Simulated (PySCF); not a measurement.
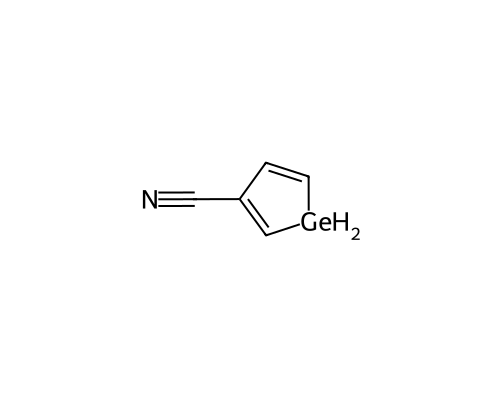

Give its SMILES.

Answer. N#CC1=[CH][GeH2][CH]=C1

Give the formula, hydrogens included.

Answer. C5H5GeN.

An optimisation with GFN2-xTB gave a structure of which point group?

Answer. Cs.

The parts below concern this one geometry. Atoms keep their numbers from picture to picture. The computed structure is the end point of a GFN2-xTB optimisation. No frequency run is at hand to confirm it as a minimum.

### Geometry

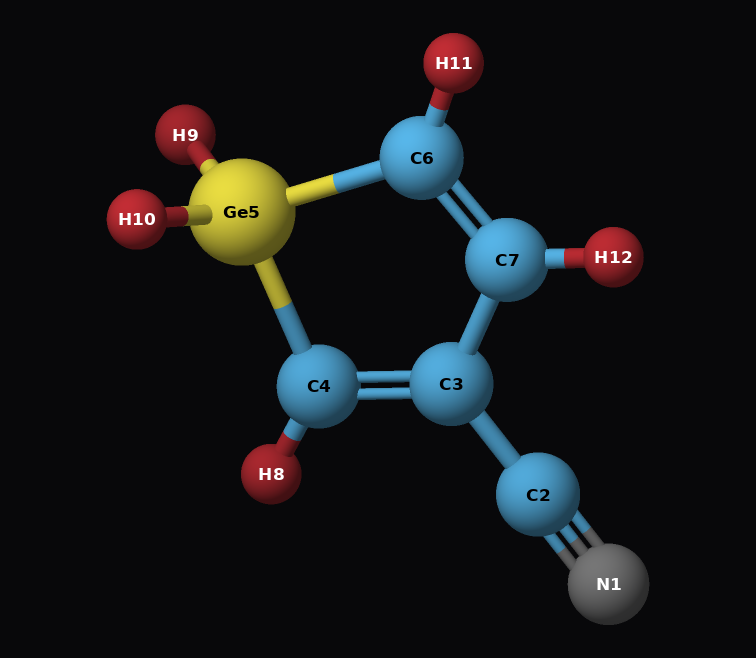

Atoms carry their numbers in the input. No frequency run is at hand to confirm it as a minimum.

List the bonds and their lengths.

```csv
bond,length (Å)
N1–C2,1.147
C2–C3,1.412
C3–C4,1.347
C3–C7,1.469
C4–Ge5,1.952
C4–H8,1.077
Ge5–C6,1.952
Ge5–H9,1.498
Ge5–H10,1.498
C6–C7,1.335
C6–H11,1.076
C7–H12,1.081
```

### Ring current

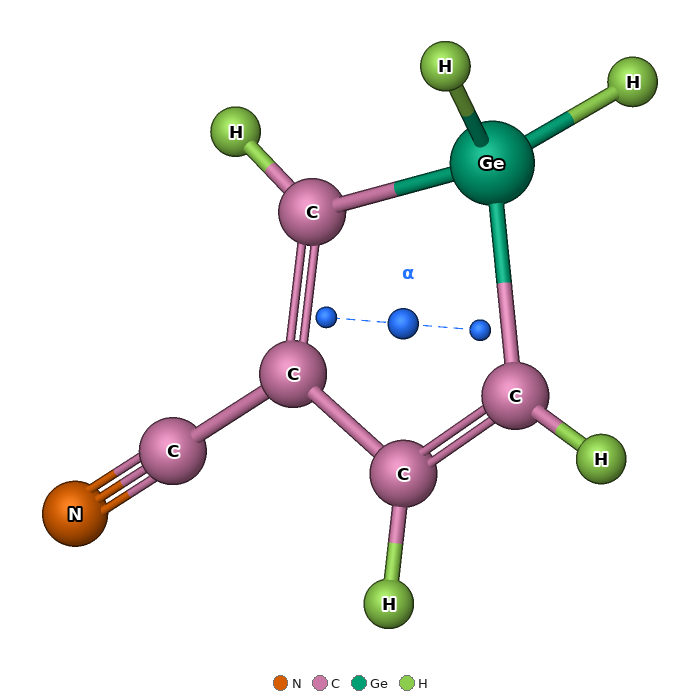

The small points mark where nucleus-independent chemical shifts (NICS) were computed: at the centre of each lettered ring and 1 Å above and below it. No frequency run is at hand to confirm it as a minimum. Level of theory: GIAO PBE0/pcSseg-1 NMR shielding, non-relativistic, gas phase (PySCF 2.14.0).

Give NICS(0), NICS(1) and the out-of-plane component NICS(1)zz for each ring (means of the two sides).

```
ring  members  NICS(0)  NICS(1)  NICS(1)zz
   α     C4Ge     −0.8     −2.7       −0.6
```

Values in ppm.

What do the values say about the ring currents?

Answer. Ring α: weak, as in a non-aromatic ring. NICS is one index among several.

### Dipole moment

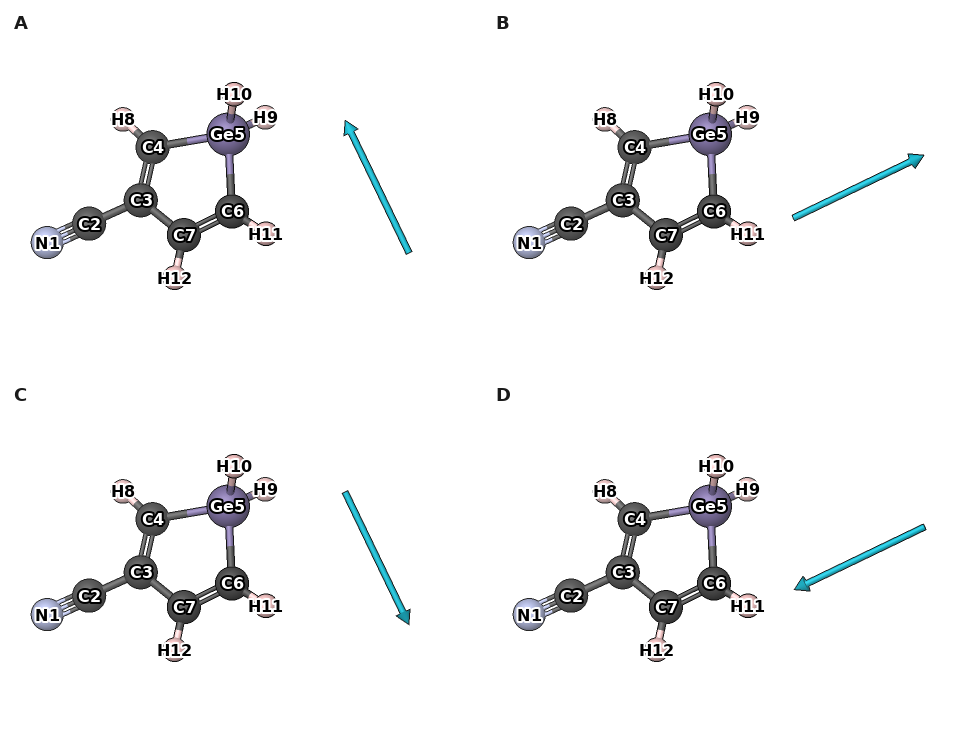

The same molecule four times, each with an arrow. No frequency run is at hand to confirm it as a minimum. Level of theory: PBE0/pcSseg-1, gas phase (PySCF 2.14.0).

Which arrow points along the dipole moment, from the negative to the positive end?

Answer. B. The dipole moment is 4.37 D; it points from the side of N1 to the side of H9, H10 (the outermost atoms at the two ends).

### Charges

The questions are on IAO charges. No frequency run is at hand to confirm it as a minimum. Method: PBE0/pcSseg-1, gas phase (PySCF 2.14.0).

Give the IAO charges atom by atom.

```csv
atom,value (e)
N1,−0.23
C2,0.14
C3,−0.04
C4,−0.36
Ge5,0.64
C6,−0.39
C7,−0.13
H8,0.18
H9,−0.07
H10,−0.07
H11,0.17
H12,0.17
```

The geometry is semi-empirical. Around Ge such bond lengths and angles can be off by a tenth of an ångström or more and by several degrees, and values that hang on the shape move with them.

Timing: the PBE0/pcSseg-1 NMR shielding run behind this (12 atoms in its input) took 24 s of wall time on one thread (processor not recorded).
